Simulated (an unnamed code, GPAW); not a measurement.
# C2 in line between two Al chains: current against bias, fitted and tested on a withheld row

System: C2 in line between two Al chains, 14 Al and 2 C in the cell. Cell as run: a = 9.000, b = 9.000, c = 35.951 Å, angles 90.0, 90.0, 90.0°, 16 atoms.

Method: unnamed-code plane waves; relaxation of the junction with the lead ends held; PAW set soft_1; GPAW LCAO, PAW setups; Landauer transmission from Green's functions with principal layers (ASE), zero bias (GPAW 26.7.0). Settings shared by all rows: DZP basis, PBE, grid spacing 0.2 Å, smearing width 0.1 eV, energies (-2, 2, 0.025) eV, broadening 0.0001 eV, 1×1×2 SCF mesh, 12 k-points along the leads, period 9.6 Å, temperature 300 K. The currents use the zero-bias T(E) throughout, which holds only while the bias is small against the distance to the nearest feature.

Current through one cell, from the zero-bias transmission. not self-consistent under bias; the bias window is split evenly.

Results; the value marked ? is withheld:

```
bias (V)  current (μA)
     0.1          1.95
     0.2          3.96
     0.5         10.87
       1             ?
     1.5         49.46
       2         78.72
```

What current should the row at bias = 1 V hold? Fit a suitable law to the other rows.

**Law.** With a transmission fixed at zero bias and a window split evenly, the current is odd in the bias: the first term is the conductance and the next ones follow the change of the transmission across the window. In symbols, I = c1 V + c3 V³ + c5 V⁵, with current in μA.

**Fit.** Least squares on 5 rows gives c1 = 19.922, c3 = 7.0131 and c5 = -0.53841.

```
bias (V)  computed     fit  computed − fit
     0.1      1.95   1.999          -0.049
     0.2      3.96   4.040          -0.080
     0.5     10.87  10.821           0.049
     1.5     49.46  49.464          -0.004
       2     78.72  78.720           0.000
```

In this fit the linear term is a conductance of 0.257 G₀ (G₀ = 77.48 μS).

**Prediction.** At bias = 1 V the law predicts 26.397 μA. The computed value is 27.43 μA, 1.033 above the prediction (3.9 % of it). The row lies between fitted rows, so this is an interpolation. The miss is 22 times the rms residual of the fit, 0.048.

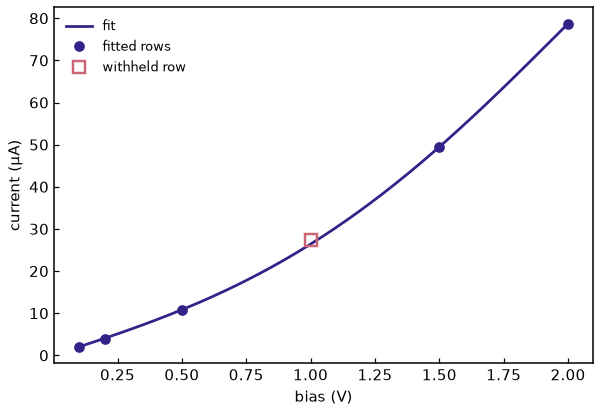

The rows, the fitted law and the withheld row.

Measured cost: 74 s on 1 thread of Arm Neoverse V2, shared host (GPAW, transmission, PBE, LCAO, Al7C, 16 atoms, k-mesh 1×1×2, basis dzp, transverse mesh 1×1).

[Logs are printed without paths, hosts, clocks, repeated set-up lines and the standing remarks that a program may print on its own settings, such as how far it seeks lower states.]

[Hosts, paths, dates, database ids (printed as entryN), source tags and the programs' standing remarks are cut or masked in the printed files.]
